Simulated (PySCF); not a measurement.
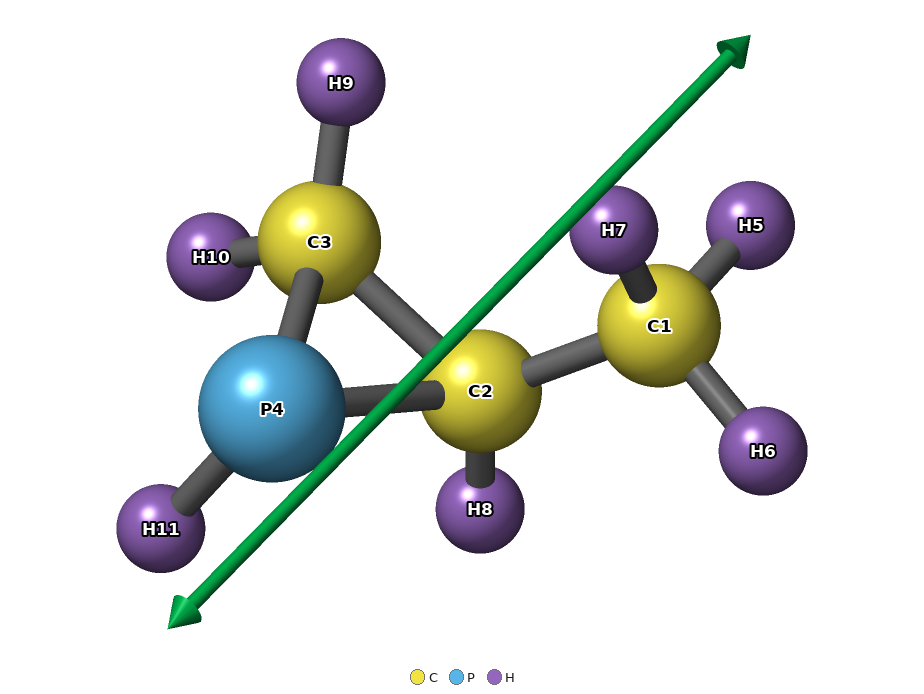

The double arrow shows the direction of the transition dipole to excited singlet state 4 (its length means nothing). Geometry: a distorted geometry made from a computed GFN2-xTB structure, not a minimum. Method: TDDFT PBE0/def2-SVPD, vertical, gas phase, core orbitals frozen in the response (PySCF 2.14.0).

**Give its energy, strength and character.**

7.04 eV (176 nm), oscillator strength 0.12, mainly HOMO−1 → LUMO+1 (weight 0.57); transition dipole 2.08 D.

Timing: the TDDFT PBE0/def2-SVPD run behind this (11 atoms in its input) took 9.6 s of wall time on one thread of Arm Neoverse V1, with a peak memory of 0.58 GiB. The host was shared with other jobs.
